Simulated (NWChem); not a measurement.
**Run report: C₂H₅FSi, energy and gradient calculation**

C₂H₅FSi, computed with HF/def2-SVP, RHF (NWChem 7.3.0).

The geometry comes from this level: PBE0-D4/def2-TZVP.

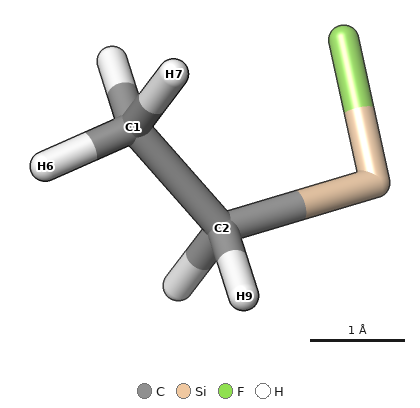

*The input geometry (stick view, seen at a tilt; atoms are numbered from 1 in the order of the input).*

## Input file
```
start run
title "C2H5FSi gradient"
memory 2200 mb
geometry units angstrom noautosym nocenter noautoz
  load format xyz run.xyz
end
basis spherical bse
  * library def2-SVP
end
scf
  thresh 1e-08
  maxiter 80
  noprint "final vectors analysis"
end
task scf gradient
```

## File run.xyz
```
9
C2H5FSi gradient
C     -0.384800     0.808200    -0.298200
C      0.090700    -0.249100     0.690200
Si     1.193500    -1.662100     0.086400
F      0.886100    -1.602100    -1.503600
H     -0.878900     0.351500    -1.157400
H     -1.087300     1.508200     0.161100
H      0.453300     1.392500    -0.685300
H     -0.769100    -0.791300     1.126000
H      0.585000     0.197700     1.563800
```

Launch command:
```bash
nwchem run.nw > run.out
```

## What the program printed
```
Northwest Computational Chemistry Package (NWChem) 7.3.0
             --------------------------------------------------------

           Job information
           ---------------

    nwchem branch   = 7.3.0
    use scalapack   = T
    input           = run.nw
    prefix          = run.
    data base       = ./run.db
    status          = startup
    nproc           =        1

           Memory information
           ------------------

    heap     =     72089594 doubles =      550.0 Mbytes
    stack    =     72089599 doubles =      550.0 Mbytes
    global   =    144179200 doubles =     1100.0 Mbytes (distinct from heap & stack)
    total    =    288358393 doubles =     2200.0 Mbytes
    verify   = yes
    hardfail = no

           Directory information
           ---------------------

  0 permanent = .
  0 scratch   = .

                                NWChem Input Module
                                -------------------

                                 C2H5FSi gradient
                                 ----------------

 Scaling coordinates for geometry "geometry" by  1.889725989
 (inverse scale =  0.529177249)

                             Geometry "geometry" -> ""
                             -------------------------

 Output coordinates in angstroms (scale by  1.889725989 to convert to a.u.)

  No.       Tag          Charge          X              Y              Z
 ---- ---------------- ---------- -------------- -------------- --------------
    1 C                    6.0000    -0.38480000     0.80820000    -0.29820000
    2 C                    6.0000     0.09070000    -0.24910000     0.69020000
    3 Si                  14.0000     1.19350000    -1.66210000     0.08640000
    4 F                    9.0000     0.88610000    -1.60210000    -1.50360000
    5 H                    1.0000    -0.87890000     0.35150000    -1.15740000
    6 H                    1.0000    -1.08730000     1.50820000     0.16110000
    7 H                    1.0000     0.45330000     1.39250000    -0.68530000
    8 H                    1.0000    -0.76910000    -0.79130000     1.12600000
    9 H                    1.0000     0.58500000     0.19770000     1.56380000

      Atomic Mass
      -----------

      C                 12.000000
      Si                27.976930
      F                 18.998400
      H                  1.007825

 Effective nuclear repulsion energy (a.u.)     156.5008096777

            Nuclear Dipole moment (a.u.)
            ----------------------------
        X                 Y               Z
 ---------------- ---------------- ----------------
    40.1043318474   -59.8572596609   -16.9368581452

            XYZ format geometry
            -------------------
     9
 geometry
 C                    -0.38480000     0.80820000    -0.29820000
 C                     0.09070000    -0.24910000     0.69020000
 Si                    1.19350000    -1.66210000     0.08640000
 F                     0.88610000    -1.60210000    -1.50360000
 H                    -0.87890000     0.35150000    -1.15740000
 H                    -1.08730000     1.50820000     0.16110000
 H                     0.45330000     1.39250000    -0.68530000
 H                    -0.76910000    -0.79130000     1.12600000
 H                     0.58500000     0.19770000     1.56380000

 ==============================================================================
                                internuclear distances
 ------------------------------------------------------------------------------
       center one      |      center two      | atomic units |  angstroms
 ------------------------------------------------------------------------------
    2 C                |   1 C                |     2.87891  |     1.52346
    3 Si               |   2 C                |     3.57419  |     1.89138
    4 F                |   3 Si               |     3.06240  |     1.62055
    5 H                |   1 C                |     2.06226  |     1.09130
    6 H                |   1 C                |     2.06531  |     1.09291
    7 H                |   1 C                |     2.06462  |     1.09255
    8 H                |   2 C                |     2.08997  |     1.10596
    9 H                |   2 C                |     2.07624  |     1.09870
 ------------------------------------------------------------------------------
                         number of included internuclear distances:          8
 ==============================================================================

 ==============================================================================
                                 internuclear angles
 ------------------------------------------------------------------------------
        center 1       |       center 2       |       center 3       |  degrees
 ------------------------------------------------------------------------------
    2 C                |   1 C                |   5 H                |   111.20
    2 C                |   1 C                |   6 H                |   111.87
    2 C                |   1 C                |   7 H                |   111.20
    5 H                |   1 C                |   6 H                |   107.93
    5 H                |   1 C                |   7 H                |   106.99
    6 H                |   1 C                |   7 H                |   107.42
    1 C                |   2 C                |   3 Si               |   119.56
    1 C                |   2 C                |   8 H                |   110.69
    1 C                |   2 C                |   9 H                |   111.97
    3 Si               |   2 C                |   8 H                |   102.29
    3 Si               |   2 C                |   9 H                |   107.18
    8 H                |   2 C                |   9 H                |   103.64
    2 C                |   3 Si               |   4 F                |   100.08
 ------------------------------------------------------------------------------
                            number of included internuclear angles:         13
 ==============================================================================

 Summary of "ao basis" -> "" (spherical)
 ------------------------------------------------------------------------------
       Tag                 Description            Shells   Functions and Types
 ---------------- ------------------------------  ------  ---------------------
 *                          def2-SVP                  on all atoms

                      Basis "ao basis" -> "ao basis" (spherical)
                      -----
  [basis functions not shown]

 Summary of "ao basis" -> "ao basis" (spherical)
 ------------------------------------------------------------------------------
       Tag                 Description            Shells   Functions and Types
 ---------------- ------------------------------  ------  ---------------------
 C                          def2-SVP                 6       14   3s2p1d
 Si                         def2-SVP                 8       18   4s3p1d
 F                          def2-SVP                 6       14   3s2p1d
 H                          def2-SVP                 3        5   2s1p

                                 NWChem SCF Module
                                 -----------------

                                 C2H5FSi gradient

  ao basis        = "ao basis"
  functions       =    85
  atoms           =     9
  closed shells   =    20
  open shells     =     0
  charge          =   0.00
  wavefunction    = RHF
  input vectors   = atomic
  output vectors  = ./run.movecs
  use symmetry    = F
  symmetry adapt  = F

 Summary of "ao basis" -> "ao basis" (spherical)
 ------------------------------------------------------------------------------
       Tag                 Description            Shells   Functions and Types
 ---------------- ------------------------------  ------  ---------------------
 C                          def2-SVP                 6       14   3s2p1d
 Si                         def2-SVP                 8       18   4s3p1d
 F                          def2-SVP                 6       14   3s2p1d
 H                          def2-SVP                 3        5   2s1p

 Forming initial guess at       0.0s

      Superposition of Atomic Density Guess
      -------------------------------------

 Sum of atomic energies:        -465.77707180

      Non-variational initial energy
      ------------------------------

 Total energy =    -467.441528
 1-e energy   =    -953.587403
 2-e energy   =     329.645065
 HOMO         =      -0.222620
 LUMO         =      -0.035948

 Starting SCF solution at       0.3s

 ----------------------------------------------
         Quadratically convergent ROHF

 Convergence threshold     :          1.000E-08
 Maximum no. of iterations :           80
 Final Fock-matrix accuracy:          1.000E-10
 ----------------------------------------------

              iter       energy          gnorm     gmax       time
             ----- ------------------- --------- --------- --------
                 1     -466.7393607444  9.48D-01  2.41D-01      1.0
                 2     -466.7920756130  3.14D-01  7.20D-02      2.4
                 3     -466.8004313522  1.69D-02  4.25D-03      4.2
                 4     -466.8004782098  1.84D-04  3.90D-05      7.1
                 5     -466.8004782146  2.53D-08  6.14D-09     12.5
                 6     -466.8004782146  6.63D-10  3.18D-10     15.2

       Final RHF  results
       ------------------

         Total SCF energy =   -466.800478214562
      One-electron energy =   -956.606242505396
      Two-electron energy =    333.304954613129
 Nuclear repulsion energy =    156.500809677705

        Time for solution =     14.9s

             Final eigenvalues
             -----------------

              1
    1  -68.7990
    2  -26.2694
    3  -11.2284
    4  -11.2189
    5   -6.1650
    6   -4.2719
    7   -4.2719
    8   -4.2688
    9   -1.5485
   10   -1.0184
   11   -0.8489
   12   -0.7340
   13   -0.6643
   14   -0.6482
   15   -0.6060
   16   -0.5804
   17   -0.5418
   18   -0.4982
   19   -0.4850
   20   -0.3312
   21    0.0494
   22    0.1580
   23    0.1691
   24    0.2309
   25    0.2413
   26    0.2477
   27    0.2795
   28    0.3018
   29    0.3418
   30    0.3869

 center of mass
 --------------
 x =   1.11834269 y =  -1.67927872 z =  -0.50785922

 moments of inertia (a.u.)
 ------------------
         463.152638591736         168.176234975441          27.228256881768
         168.176234975441         297.061865464769         -60.443029005468
          27.228256881768         -60.443029005468         402.779306448862

  Mulliken analysis of the total density
  --------------------------------------

    Atom       Charge   Shell Charges
 -----------   ------   -------------------------------------------------------
    1 C    6     6.01   1.99  0.85  0.21  2.04  0.89  0.04
    2 C    6     6.46   1.99  0.86  0.36  2.06  1.15  0.03
    3 Si  14    13.28   2.00  1.99  1.15  0.60  5.94  0.86  0.52  0.22
    4 F    9     9.49   1.99  1.11  0.83  3.34  2.21  0.00
    5 H    1     0.95   0.76  0.17  0.03
    6 H    1     0.97   0.76  0.18  0.03
    7 H    1     0.97   0.76  0.19  0.03
    8 H    1     0.94   0.74  0.17  0.03
    9 H    1     0.94   0.74  0.17  0.03

       Multipole analysis of the density wrt the origin
       ------------------------------------------------

     L   x y z        total         open         nuclear
     -   - - -        -----         ----         -------
     0   0 0 0     -0.000000      0.000000     40.000000

     1   1 0 0     -0.217454      0.000000     40.104332
     1   0 1 0      0.365511      0.000000    -59.857260
     1   0 0 1      0.513252      0.000000    -16.936858

     2   2 0 0    -23.730214      0.000000    110.847417
     2   1 1 0      2.992156      0.000000   -154.068157
     2   1 0 1      0.060789      0.000000    -31.793422
     2   0 2 0    -25.730854      0.000000    253.797449
     2   0 1 1     -1.109691      0.000000     55.323648
     2   0 0 2    -26.226375      0.000000    104.961195

                              NWChem Gradients Module
                              -----------------------

                                 C2H5FSi gradient

  wavefunction    =   RHF

                         RHF ENERGY GRADIENTS

    atom               coordinates                        gradient
                 x          y          z           x          y          z
   1 C      -0.727167   1.527277  -0.563516    0.001542  -0.002891   0.003101
   2 C       0.171398  -0.470731   1.304289    0.001728   0.001454  -0.005426
   3 Si      2.255388  -3.140914   0.163272   -0.004019   0.003297  -0.004957
   4 F       1.674486  -3.027530  -2.841392    0.001238  -0.000244   0.006247
   5 H      -1.660880   0.664239  -2.187169   -0.000185  -0.000444  -0.000850
   6 H      -2.054699   2.850085   0.304435   -0.000675   0.000490   0.000001
   7 H       0.856613   2.631443  -1.295029    0.000369  -0.000071  -0.000092
   8 H      -1.453388  -1.495340   2.127831   -0.000511  -0.001175   0.000880
   9 H       1.105490   0.373599   2.955154    0.000512  -0.000417   0.001096

                 ----------------------------------------
                 |  Time  |  1-e(secs)   |  2-e(secs)   |
                 ----------------------------------------
                 |  CPU   |       0.01   |       3.17   |
                 ----------------------------------------
                 |  WALL  |       0.01   |       3.17   |
                 ----------------------------------------

 Task  times  cpu:       18.4s     wall:       18.4s
 Total times  cpu:       18.4s     wall:       18.4s
```

## Results in brief

- outcome: converged
- total energy: −466.800478 hartree
- basis functions: 85
- largest force: 0.369 eV/Å
- dipole moment: 1.69 D
- hardware: 1 thread of Intel Xeon @ 2.50GHz (Skylake/Cascade Lake), 16 GiB of memory available, shared host
- wall time: 19 s
- peak memory: 0.1 GiB
